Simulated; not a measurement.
**SiC (F-43m): C_i (6-fold void), q = 0**

Aim: the structure, spin and electronic states of C_i (6-fold void) in SiC (F-43m) with charge 0. The model is a cell of 54 host atoms with 1 C put in.

Calculated with an electronic-structure code; plane-wave PAW DFT, r2SCAN; relaxation and single points of a defect supercell.

### Step 1. Starting point

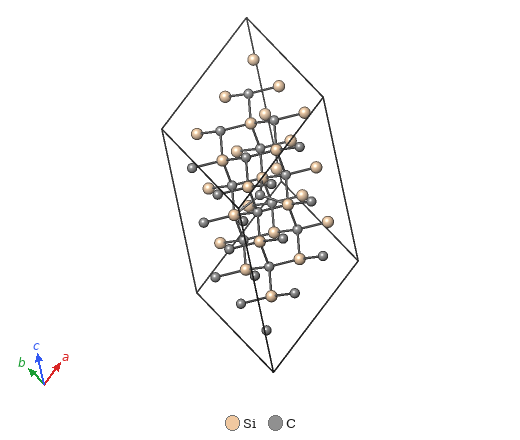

The starting structure, seen slightly off an axis (silicon light orange, carbon grey). Bonds to atoms that aren't drawn are left out.

The cell holds 55 atoms: 27 Si and 28 C. Cell: a = 9.242 Å, b = 9.242 Å, c = 9.242 Å, α = 60.0°, β = 60.0°, γ = 60.0°. It derives from SiC (space group F-43m). Nearest the centre at fractional (0.208, 0.208, 0.708): C55 at 0.00 Å, C6 at 1.81 Å, Si23 at 1.81 Å, Si11 at 1.81 Å, C24 at 1.81 Å, C12 at 1.81 Å, Si29 at 1.81 Å, C22 at 2.83 Å.

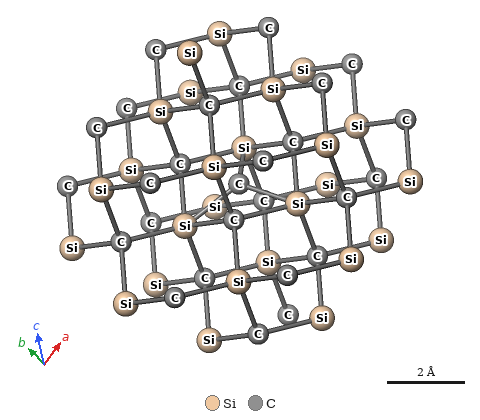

The atoms within 5 Å of the centre.

Screening for the image-charge correction: ε∞ = 7.06, ε0 = 10.43, computed on the host (DFPT, PBEsol, on the r2SCAN cell), and a cell off the functional's own equilibrium shifts the ionic part.

The cell's shortest repeat is 9.2 Å.

Spin is on, and the cell's moment is fixed at 2 μB.

### Step 2. Geometry, r2SCAN

Random displacements of about 0.05 Å break the site symmetry at the start, so that the relaxation can reach a distorted minimum if there is one. Forces are taken on a 2×2×2 shifted mesh. The moment is locked at 2 μB to get this spin state; other moments, where tried, are runs of their own.

Input file q0_M2.relax/input.yaml:

```yaml
crystal:
  lattice:
    - [0.0, 6.53488873, 6.53488873]
    - [6.53488873, 0.0, 6.53488873]
    - [6.53488873, 6.53488873, 0.0]
  atoms:
    - { symbol: Si, position: [0.0, 0.0, 0.0] }
    - { symbol: C, position: [0.08333333, 0.08333333, 0.08333333] }
    - { symbol: Si, position: [0.0, 0.0, 0.33333333] }
    - { symbol: C, position: [0.08333333, 0.08333333, 0.41666667] }
    - { symbol: Si, position: [0.0, 0.0, 0.66666667] }
    - { symbol: C, position: [0.08333333, 0.08333333, 0.75] }
    - { symbol: Si, position: [0.0, 0.33333333, 0.0] }
    - { symbol: C, position: [0.08333333, 0.41666667, 0.08333333] }
    - { symbol: Si, position: [0.0, 0.33333333, 0.33333333] }
    - { symbol: C, position: [0.08333333, 0.41666667, 0.41666667] }
    - { symbol: Si, position: [0.0, 0.33333333, 0.66666667] }
    - { symbol: C, position: [0.08333333, 0.41666667, 0.75] }
    - { symbol: Si, position: [0.0, 0.66666667, 0.0] }
    - { symbol: C, position: [0.08333333, 0.75, 0.08333333] }
    - { symbol: Si, position: [0.0, 0.66666667, 0.33333333] }
    - { symbol: C, position: [0.08333333, 0.75, 0.41666667] }
    - { symbol: Si, position: [0.0, 0.66666667, 0.66666667] }
    - { symbol: C, position: [0.08333333, 0.75, 0.75] }
    - { symbol: Si, position: [0.33333333, 0.0, 0.0] }
    - { symbol: C, position: [0.41666667, 0.08333333, 0.08333333] }
    - { symbol: Si, position: [0.33333333, 0.0, 0.33333333] }
    - { symbol: C, position: [0.41666667, 0.08333333, 0.41666667] }
    - { symbol: Si, position: [0.33333333, 0.0, 0.66666667] }
    - { symbol: C, position: [0.41666667, 0.08333333, 0.75] }
    - { symbol: Si, position: [0.33333333, 0.33333333, 0.0] }
    - { symbol: C, position: [0.41666667, 0.41666667, 0.08333333] }
    - { symbol: Si, position: [0.33333333, 0.33333333, 0.33333333] }
    - { symbol: C, position: [0.41666667, 0.41666667, 0.41666667] }
    - { symbol: Si, position: [0.33333333, 0.33333333, 0.66666667] }
    - { symbol: C, position: [0.41666667, 0.41666667, 0.75] }
    - { symbol: Si, position: [0.33333333, 0.66666667, 0.0] }
    - { symbol: C, position: [0.41666667, 0.75, 0.08333333] }
    - { symbol: Si, position: [0.33333333, 0.66666667, 0.33333333] }
    - { symbol: C, position: [0.41666667, 0.75, 0.41666667] }
    - { symbol: Si, position: [0.33333333, 0.66666667, 0.66666667] }
    - { symbol: C, position: [0.41666667, 0.75, 0.75] }
    - { symbol: Si, position: [0.66666667, 0.0, 0.0] }
    - { symbol: C, position: [0.75, 0.08333333, 0.08333333] }
    - { symbol: Si, position: [0.66666667, 0.0, 0.33333333] }
    - { symbol: C, position: [0.75, 0.08333333, 0.41666667] }
    - { symbol: Si, position: [0.66666667, 0.0, 0.66666667] }
    - { symbol: C, position: [0.75, 0.08333333, 0.75] }
    - { symbol: Si, position: [0.66666667, 0.33333333, 0.0] }
    - { symbol: C, position: [0.75, 0.41666667, 0.08333333] }
    - { symbol: Si, position: [0.66666667, 0.33333333, 0.33333333] }
    - { symbol: C, position: [0.75, 0.41666667, 0.41666667] }
    - { symbol: Si, position: [0.66666667, 0.33333333, 0.66666667] }
    - { symbol: C, position: [0.75, 0.41666667, 0.75] }
    - { symbol: Si, position: [0.66666667, 0.66666667, 0.0] }
    - { symbol: C, position: [0.75, 0.75, 0.08333333] }
    - { symbol: Si, position: [0.66666667, 0.66666667, 0.33333333] }
    - { symbol: C, position: [0.75, 0.75, 0.41666667] }
    - { symbol: Si, position: [0.66666667, 0.66666667, 0.66666667] }
    - { symbol: C, position: [0.75, 0.75, 0.75] }
    - { symbol: C, position: [0.208333, 0.208333, 0.708333] }
  host:
    repeats: [3, 3, 3]
    atoms:
      - { symbol: Si, position: [0.0, 0.0, 0.0] }
      - { symbol: C, position: [0.25, 0.25, 0.25] }
basis:
  ecutwfc: 500
  xc_grid: 2
hamiltonian:
  xc: r2scan
  pseudopotentials: { kind: paw, paw: { folder: soft_1 } }
kpoints:
  mp_grid: { grid: [2, 2, 2], shift: [0.5, 0.5, 0.5] }
magnetization:
  spin_polarized: true
  initial_magnetization: 2
  spin_locking: { lock_magnetization: hard }
scf:
  occupations: { method: fixed }
  max_iter: 60
output:
  forces: true
  charged_corrections:
    epsilon: 7.06
    static_epsilon: 10.43
    defect_position: [0.208333, 0.208333, 0.708333]
relax:
  f_tol: 0.02
  max_steps: 80
  random_displacement: { amplitude: 0.05, seed: 6894 }
checkpoint:
  write: "../q0_M2.relax.run"
  compress: false
  write_wavefunctions: true
  write_every: 100000
```

On the command line:

```
$ dft run input.yaml --threads 4 --pin off --max-ram 7536MiB --backend cpu --events-out ev --progress --plain --runs-dir out
```

Numbers of over 12 decimals in the logs are rounded to 6 here.

The log of the run:

```text
[... repeated set-up lines and file paths are left out, and long positions are rounded to six places ...]
Warning: This run holds its total moment fixed (magnetization.spin_locking.lock_magnetization: hard) and mixes its density by anderson or broyden (scf.mixing.algorithm, typed or taken by auto). [...]
Engine: dft, x86_64-unknown-linux-gnu
Pseudopotentials: kind: paw
Pseudopotential: Si, paw, valence charge 4, recommended cutoff 500 eV (meta_gga), soft_1/Si.paw
Pseudopotential: C, paw, valence charge 4, recommended cutoff 500 eV (meta_gga), soft_1/C.paw
Functional definition: r2SCAN
  parameter k0 = 0.174
  parameter k1 = 0.065
  parameter a1 = 4.9479
  exchange = r2scan_x(k0 = k0, k1 = k1, a1 = a1)
  correlation = r2scan_c
Crystal: 55 atoms, lattice volume = 558.142 Å³
Basis set: ecut = 500 eV, 14163 PW (Γ), exchange–correlation on 144×144×144 points (8 copies of the dense FFT grid, shifted against one another)
Bands: 166, of which v1, the nominal top of the filled ones, is band 110 counted from 1 (109 counted from 0)
Symmetry: 1 space group operations
k-points: 4 of 8 (time reversal used)
Non-local potential: Si, projectors of the file, l = 0: 2, l = 1: 2, l = 2: 1
Non-local potential: C, projectors of the file, l = 0: 2, l = 1: 2, l = 2: 1
PAW form: soft (Blöchl's): semilocal exchange-correlation on the pseudo side does not see the compensation charge
PAW frozen core: Si, regenerated for the run's functional (the file was generated under x = pbe(κ = 0.804, μ = 0.219515), c = pbe(β = 0.066725))
PAW frozen core: C, regenerated for the run's functional (the file was generated under x = pbe(κ = 0.804, μ = 0.219515), c = pbe(β = 0.066725))
PAW one-centre angular grid: Si, 302 points (default); XC on 160 Gauss nodes
PAW one-centre angular grid: C, 302 points (default); XC on 219 of its mesh's 2255 points in the sphere
Initial density: superposition of atomic densities (chi_scale 0.1, normalization cell)
Starting moments: Σ|m| = 2 μB on 55 of 55 sites
Initial wavefunctions: pseudopotential atomic-orbital guess
Functional: x = r2scan, c = r2scan; τ floored in thin density (d = 2e-4 eV/Å³)
SCF iter   1: F=—  HF=-24340.343262 eV  |F-HF|=—  |Δ(HF+E_count)|=         —  Δρ=7.31e-2 (↑7.31e-2 ↓7.21e-2)  dr2=1.44e2  dr2_τ=3.85e0  dr2_m=4.34e-1  M=2.000 μB ∫|m|=2.004 μB  β_m=1.20  ethr=3.10e-3  ⟨swp⟩=5.0  Hψ=4647  notcnv=0  defer=422
preconditioner: auto → Resta (q_TF=auto, 2.336 Å⁻¹)  ε∞=3.9  [insulator: Δε(μ)=0.550 eV  Ē_g=13.718 eV  n_scr=112 (ndim 8)  ℏωp=23.3 eV  f_vac=0.000  ε∞_Penn≈3.9]
spin=Collinear: Resta preconditioning applied to the charge; magnetization (m = ρ↑ − ρ↓) channel mixes plain (no charge-response kernel on spin).
SCF iter   2: F=—  HF=-24312.832035 eV  |F-HF|=—  |Δ(HF+E_count)|=    2.75e1  Δρ=4.25e-2 (↑4.22e-2 ↓4.25e-2)  dr2=4.81e1  dr2_τ=1.90e-1  dr2_m=1.01e-2  M=2.000 μB ∫|m|=2.092 μB  β_m=1.20  ethr=3.10e-3  ⟨swp⟩=3.6  Hψ=2350  notcnv=0  defer=428  κ⁻¹=1.0e0(r=1)
SCF iter   3: F=—  HF=-24303.831782 eV  |F-HF|=—  |Δ(HF+E_count)|=    9.00e0  Δρ=1.59e-2 (↑1.58e-2 ↓1.59e-2)  dr2=3.84e0  dr2_τ=2.13e-2  dr2_m=2.33e-2  M=2.000 μB ∫|m|=2.154 μB  β_m=1.20  ethr=3.10e-3  ⟨swp⟩=3.1  Hψ=2114  notcnv=0  defer=429  κ⁻¹=6.4e-2(r=2)
SCF iter   4: F=—  HF=-24304.316952 eV  |F-HF|=—  |Δ(HF+E_count)|=   4.85e-1  Δρ=1.06e-2 (↑1.06e-2 ↓1.05e-2)  dr2=1.42e0  dr2_τ=7.73e-3  dr2_m=1.11e-3  M=2.000 μB ∫|m|=2.091 μB  β_m=1.20  ethr=1.74e-3  ⟨swp⟩=2.9  Hψ=2060  notcnv=0  defer=432  κ⁻¹=4.5e-3(r=3)
SCF iter   5: F=—  HF=-24304.526676 eV  |F-HF|=—  |Δ(HF+E_count)|=   2.10e-1  Δρ=2.75e-3 (↑2.75e-3 ↓2.13e-3)  dr2=9.67e-2  dr2_τ=1.28e-3  dr2_m=8.18e-3  M=2.000 μB ∫|m|=2.062 μB  β_m=1.20  ethr=6.46e-4  ⟨swp⟩=3.2  Hψ=1838  notcnv=0  defer=432  κ⁻¹=3.5e-4(r=4)
SCF iter   6: F=—  HF=-24304.551461 eV  |F-HF|=—  |Δ(HF+E_count)|=   2.48e-2  Δρ=1.02e-3 (↑9.12e-4 ↓1.02e-3)  dr2=2.45e-2  dr2_τ=1.26e-4  dr2_m=2.26e-4  M=2.000 μB ∫|m|=2.078 μB  β_m=1.20  ethr=4.39e-5  ⟨swp⟩=3.5  Hψ=2249  notcnv=0  defer=432  κ⁻¹=1.8e-4(r=5)
SCF iter   7: F=—  HF=-24304.553774 eV  |F-HF|=—  |Δ(HF+E_count)|=   2.31e-3  Δρ=5.48e-4 (↑5.48e-4 ↓4.93e-4)  dr2=3.30e-3  dr2_τ=8.40e-5  dr2_m=2.66e-4  M=2.000 μB ∫|m|=2.076 μB  β_m=1.20  ethr=1.11e-5  ⟨swp⟩=3.2  Hψ=1844  notcnv=0  defer=432  κ⁻¹=8.3e-5(r=6)
SCF iter   8: F=—  HF=-24304.554790 eV  |F-HF|=—  |Δ(HF+E_count)|=   1.02e-3  Δρ=3.46e-4 (↑3.45e-4 ↓3.46e-4)  dr2=1.44e-3  dr2_τ=1.14e-5  dr2_m=1.98e-6  M=2.000 μB ∫|m|=2.073 μB  β_m=1.20  ethr=1.50e-6  ⟨swp⟩=2.5  Hψ=1882  notcnv=0  defer=432  κ⁻¹=5.1e-6(r=7)
SCF iter   9: F=—  HF=-24304.555298 eV  |F-HF|=—  |Δ(HF+E_count)|=   5.08e-4  Δρ=9.77e-5 (↑9.77e-5 ↓9.10e-5)  dr2=1.29e-4  dr2_τ=1.22e-6  dr2_m=4.74e-6  M=2.000 μB ∫|m|=2.074 μB  β_m=1.20  ethr=6.56e-7  ⟨swp⟩=2.0  Hψ=1926  notcnv=0  defer=432  κ⁻¹=6.9e-7(r=8)
SCF iter  10: F=—  HF=-24304.555368 eV  |F-HF|=—  |Δ(HF+E_count)|=   7.01e-5  Δρ=3.33e-5 (↑3.17e-5 ↓3.33e-5)  dr2=2.12e-5  dr2_τ=1.14e-7  dr2_m=3.21e-7  M=2.000 μB ∫|m|=2.074 μB  β_m=1.20  ethr=5.86e-8  ⟨swp⟩=2.0  Hψ=1810  notcnv=0  defer=432  κ⁻¹=4.3e-7(r=8)
SCF iter  11: F=-24304.555368 eV  HF=-24304.555369 eV  |F-HF|=1.16e-6  |Δ(HF+E_count)|=   8.19e-7  Δρ=1.44e-5 (↑1.44e-5 ↓1.41e-5)  dr2=3.50e-6  dr2_τ=2.12e-8  dr2_m=1.23e-7  M=2.000 μB ∫|m|=2.073 μB  ethr=4.55e-9  ⟨swp⟩=4.0  Hψ=3784  notcnv=0
SCF 1 converged in 11 iterations: F = -24304.555368 eV  dr2 = 3.50e-6
  greatest PAW one-centre occupation: 0.794 electrons in one spin orbital (limit 2), on the C atom at site 54 (counted from 0), in its partial waves of l = 0
relax step   1: F+E_penalty+E_count = -24304.55536798 eV  Δ(F+E_penalty+E_count) = +0.000e0 eV  max|allowed force component| = 6.214e0 eV/Å  Δτ_max = 0.0000 Å  (11 SCF iters, dr2 threshold 1.00e-5 eV, accepted)
[... the SCF cycles and remarks between the steps are left out from here to the last step ...]
relax step   2: F+E_penalty+E_count = -24306.88674037 eV  Δ(F+E_penalty+E_count) = -2.331e0 eV  max|allowed force component| = 3.472e0 eV/Å  Δτ_max = 0.0977 Å  (8 SCF iters, dr2 threshold 1.00e-4 eV, accepted)
relax step   3: F+E_penalty+E_count = -24308.32823837 eV  Δ(F+E_penalty+E_count) = -1.441e0 eV  max|allowed force component| = 1.065e0 eV/Å  Δτ_max = 0.2000 Å  (8 SCF iters, dr2 threshold 1.00e-4 eV, accepted)
relax step   4: F+E_penalty+E_count = -24308.53297541 eV  Δ(F+E_penalty+E_count) = -2.047e-1 eV  max|allowed force component| = 3.024e0 eV/Å  Δτ_max = 0.1951 Å  (8 SCF iters, dr2 threshold 1.00e-4 eV, accepted)
[...]
relax step  13: F+E_penalty+E_count = -24310.47581462 eV  Δ(F+E_penalty+E_count) = -6.434e-4 eV  max|allowed force component| = 5.697e-2 eV/Å  Δτ_max = 0.0063 Å  (8 SCF iters, accepted)
relax step  14: F+E_penalty+E_count = -24310.47489242 eV  Δ(F+E_penalty+E_count) = +9.222e-4 eV  max|allowed force component| = 6.325e-2 eV/Å  Δτ_max = 0.0409 Å  (8 SCF iters, dr2 threshold 8.08e-7 eV, rejected (line search))
SCF iter   1: F=—  HF=-24310.472113 eV  |F-HF|=—  |Δ(HF+E_count)|=         —  Δρ=8.86e-4 (↑8.86e-4 ↓8.06e-4)  dr2=8.90e-3  dr2_τ=2.29e-3  dr2_m=1.35e-3  M=2.000 μB ∫|m|=2.095 μB  β_m=1.20  ethr=4.05e-5  ⟨swp⟩=5.5  Hψ=2672  notcnv=0  defer=432
SCF iter   2: F=—  HF=-24310.477697 eV  |F-HF|=—  |Δ(HF+E_count)|=   5.58e-3  Δρ=4.99e-4 (↑4.99e-4 ↓4.42e-4)  dr2=4.33e-3  dr2_τ=7.70e-6  dr2_m=2.96e-5  M=2.000 μB ∫|m|=2.095 μB  β_m=1.20  ethr=4.04e-6  ⟨swp⟩=2.9  Hψ=2297  notcnv=0  defer=432  κ⁻¹=1.0e0(r=1)
SCF iter   3: F=—  HF=-24310.476846 eV  |F-HF|=—  |Δ(HF+E_count)|=   8.51e-4  Δρ=2.73e-4 (↑2.60e-4 ↓2.73e-4)  dr2=1.34e-3  dr2_τ=1.96e-6  dr2_m=4.94e-6  M=2.000 μB ∫|m|=2.095 μB  β_m=1.20  ethr=1.97e-6  ⟨swp⟩=2.2  Hψ=1718  notcnv=0  defer=430  κ⁻¹=1.5e-1(r=2)
SCF iter   4: F=—  HF=-24310.476617 eV  |F-HF|=—  |Δ(HF+E_count)|=   2.29e-4  Δρ=7.79e-5 (↑7.41e-5 ↓7.79e-5)  dr2=8.63e-5  dr2_τ=7.00e-7  dr2_m=3.75e-6  M=2.000 μB ∫|m|=2.095 μB  β_m=1.20  ethr=6.09e-7  ⟨swp⟩=2.4  Hψ=1793  notcnv=0  defer=415  κ⁻¹=1.1e-2(r=3)
SCF iter   5: F=—  HF=-24310.476408 eV  |F-HF|=—  |Δ(HF+E_count)|=   2.09e-4  Δρ=3.95e-5 (↑3.86e-5 ↓3.95e-5)  dr2=2.24e-5  dr2_τ=1.29e-7  dr2_m=2.73e-7  M=2.000 μB ∫|m|=2.095 μB  β_m=1.20  ethr=3.92e-8  ⟨swp⟩=2.5  Hψ=1822  notcnv=0  defer=400  κ⁻¹=3.2e-3(r=4)
SCF iter   6: F=—  HF=-24310.476414 eV  |F-HF|=—  |Δ(HF+E_count)|=   5.73e-6  Δρ=2.11e-5 (↑1.76e-5 ↓2.11e-5)  dr2=3.99e-6  dr2_τ=3.98e-8  dr2_m=1.82e-7  M=2.000 μB ∫|m|=2.095 μB  β_m=1.20  ethr=1.02e-8  ⟨swp⟩=2.0  Hψ=1812  notcnv=0  defer=400  κ⁻¹=5.5e-4(r=5)
SCF iter   7: F=—  HF=-24310.476416 eV  |F-HF|=—  |Δ(HF+E_count)|=   2.27e-6  Δρ=1.05e-5 (↑1.05e-5 ↓1.05e-5)  dr2=1.38e-6  dr2_τ=9.63e-9  dr2_m=4.02e-9  M=2.000 μB ∫|m|=2.095 μB  β_m=1.20  ethr=1.81e-9  ⟨swp⟩=2.0  Hψ=1815  notcnv=0  defer=400  κ⁻¹=8.9e-5(r=6)
SCF iter   8: F=—  HF=-24310.476417 eV  |F-HF|=—  |Δ(HF+E_count)|=   6.43e-7  Δρ=3.03e-6 (↑3.03e-6 ↓2.74e-6)  dr2=9.47e-8  dr2_τ=1.89e-9  dr2_m=7.03e-9  M=2.000 μB ∫|m|=2.095 μB  β_m=1.20  ethr=4.55e-11  ⟨swp⟩=3.1  Hψ=4716  notcnv=0  κ⁻¹=2.0e-5(r=7)
SCF iter   9: F=-24310.476417 eV  HF=-24310.476417 eV  |F-HF|=1.00e-8  |Δ(HF+E_count)|=   8.20e-8  Δρ=1.30e-6 (↑1.30e-6 ↓1.17e-6)  dr2=2.51e-8  dr2_τ=2.07e-10  dr2_m=4.28e-10  M=2.000 μB ∫|m|=2.095 μB  ethr=4.30e-11  ⟨swp⟩=4.0  Hψ=3777  notcnv=0
SCF 15 converged in 9 iterations: F = -24310.476417 eV  dr2 = 2.51e-8
relax step  15: F+E_penalty+E_count = -24310.47641680 eV  Δ(F+E_penalty+E_count) = -6.022e-4 eV  max|allowed force component| = 1.757e-2 eV/Å  Δτ_max = 0.0160 Å  (9 SCF iters, accepted)
NSCF: frozen V_eff on 4 k-points
the band table was solved once a step of the walk had ended and its energy, with any forces and stress, was formed, with the checks that follow a solve (7578 applications of the Hamiltonian). They found nothing against the state; [...]
iter 1 solved again at ethr=1.14e-11 eV; its pass at ethr=3.10e-3 eV (dr2=2.50e-8 eV) is discarded
SCF iter   1: F=—  HF=-24310.476417 eV  |F-HF|=—  |Δ(HF+E_count)|=         —  Δρ=1.31e-6 (↑1.31e-6 ↓1.17e-6)  dr2=2.51e-8  dr2_τ=2.07e-10  dr2_m=4.30e-10  M=2.000 μB ∫|m|=2.095 μB  β_m=1.20  ethr=1.14e-11  ⟨swp⟩=1.0  Hψ=3688  notcnv=0
SCF iter   2: F=-24310.476417 eV  HF=-24310.476417 eV  |F-HF|=7.26e-9  |Δ(HF+E_count)|=   7.24e-9  Δρ=9.05e-7 (↑9.05e-7 ↓8.95e-7)  dr2=1.30e-8  dr2_τ=8.28e-11  dr2_m=1.44e-11  M=2.000 μB ∫|m|=2.095 μB  ethr=1.14e-11  ⟨swp⟩=3.0  Hψ=2930  notcnv=0
SCF 16 converged in 2 iterations: F = -24310.476417 eV  dr2 = 1.30e-8
NSCF: frozen V_eff on 4 k-points
the band table was solved once a step of the walk had ended and its energy, with any forces and stress, was formed, with the checks that follow a solve (4946 applications of the Hamiltonian). They found nothing against the state; [...]
SCF converged after 2 iterations
Stability not checked: this state was not tested for a lower state beside it, because the mixer in use, unlike msr1, does not test its closes by its own steps (another_mixer; see scf.mixing.algorithm and scf.lower_state_search)
Magnetization: 2.0000 μB (111.0000 up, 109.0000 down)
Absolute magnetization: 2.0952 μB (∫|ρ↑−ρ↓|, with the PAW one-centre terms)
Spin contamination: 0.0137 ħ² per cell (⟨S²⟩ above its minimum at these occupations)
Per-site moments (μB) at R_I (Å): [(0.000504732, 0.775971), (0.000778214, 0.778414), (0.000859073, 0.776896), [... 52 left out ...]
Free energy (F): -24310.476417 eV
Harris-Foulkes:  -24310.476417 eV  (|F-HF|=7.26e-9)
Internal energy: -24310.476417 eV  (E = F + TS)
E sigma→0 (E₀):  -24310.476417 eV
Fermi energy:    11.300962 (↑ 11.300962, ↓ 9.346317) eV
--- Per-component energies (eV) ---
  E_band       = 721.494292
  E_kinetic    = 3728.623698
  E_local      = -2691.993506  (includes V_loc(G=0)·N_el)
  E_nonlocal   = 1218.790507
  E_hartree    = 917.100508
  E_xc         = -2793.841610
  E_vxc        = -3256.164620  (∫ρ·V_xc dr)
  E_paw        = -16841.888523  (= ΣΔE_a)
  E_vpaw       = -263.714319  (= ΣTr[D̂ρ^β])
  E_aug_tail   = 0.000397  (compensation charges beyond the density's cutoff)
  E_vtau       = 151.750827  (kinetic-family band-sum trace: ∫τ·v_τ [+ j·A + Jᵃ·Aᵃ] dr)
  E_ewald      = -7844.510526
  E_core_change = -2.757362  (= ΣΔE_core)
  E_smearing   = -0.000000  (= −TS)
  E_closure    = -0.000000  (closes the sum)
  Σ components = -24310.476417   (vs F -24310.476417, Δ=0.00e0)
--- Forces (eV/Å), atoms counted from 1 ---
  atom   1  Si     0.00212005     0.00705019    -0.00304504
  atom   2  C     -0.00109198    -0.00358412     0.00463762
  [... 3 atoms left out ...]
  atom   6  C     -0.00264515     0.00186088    -0.01018791
  [... 3 atoms left out ...]
  atom  10  C     -0.00391445    -0.00801078     0.00059907
  atom  11  Si    -0.00843207    -0.01301077    -0.01123114
  atom  12  C      0.00361019     0.01745113    -0.00870889
  [... 9 atoms left out ...]
  atom  22  C     -0.00050683    -0.00204306    -0.00155532
  atom  23  Si    -0.00236198     0.00742160     0.00049808
  atom  24  C      0.00259097     0.00312757     0.00289074
  [... 4 atoms left out ...]
  atom  29  Si     0.00436241     0.00606473    -0.00095123
  [... 25 atoms left out ...]
  atom  55  C     -0.00356715     0.00809223     0.01280311
  max |Σ_I F_I| component: 7.44e-3 eV/Å
--- Band table (eV; the first three rows and the last of 8) ---
  k-point 0 ↑: bands = ["-7.0232", "-6.1248", "-5.4311", "-4.9078", [... 158 left out ...] "18.4121", "18.5069", "18.6349", "18.6861"]
  k-point 1 ↑: bands = ["-6.8733", "-6.1116", "-5.7650", "-5.3924", [... 158 left out ...] "18.1981", "18.3217", "18.3832", "18.4213"]
  [... further k-points left out ...]
--- Relaxed structure (15 steps of the walk, 12 accepted, 0 SCFs on fresh bases) ---
  F+E_penalty+E_count = -24310.47641680 eV   max|allowed force component| = 1.757e-2 eV/Å
  atoms:
    - { symbol: Si, position: [0.002078, -0.001677, -0.001709] }
    - { symbol: C, position: [0.084657, 0.084550, 0.080880] }
    [... 3 atoms left out ...]
    - { symbol: C, position: [0.086679, 0.070603, 0.749298] }
    [... 3 atoms left out ...]
    - { symbol: C, position: [0.086110, 0.413248, 0.408524] }
    - { symbol: Si, position: [0.002217, 0.314239, 0.651987] }
    - { symbol: C, position: [0.042504, 0.466965, 0.799625] }
    [... 9 atoms left out ...]
    - { symbol: C, position: [0.419010, 0.079524, 0.416292] }
    - { symbol: Si, position: [0.336975, -0.007360, 0.666430] }
    - { symbol: C, position: [0.426515, 0.070181, 0.750262] }
    [... 4 atoms left out ...]
    - { symbol: Si, position: [0.359781, 0.314253, 0.653361] }
    [... 25 atoms left out ...]
    - { symbol: C, position: [0.133312, 0.355760, 0.703404] }
```

Wall time 11 min (4 threads of Intel Xeon Platinum 8259CL at 2.50GHz (Skylake/Cascade Lake), shared host); peak memory 3.4 GiB; 42 min of CPU time.

(Part 1 of 2 ends here.)

[Logs are printed without paths, hosts, clocks, repeated set-up lines and the standing remarks that a program may print on its own settings, such as how far it seeks lower states.]

[Hosts, paths, dates, database ids (printed as entryN), source tags and the programs' standing remarks are cut or masked in the printed files.]

[A defect's name tells the site on which it was built; relaxed atoms can leave that site.]

[For some hosts the program warned that the k-mesh of the response run may be too coarse for force constants and the static dielectric constant; such warnings are not shown here.]
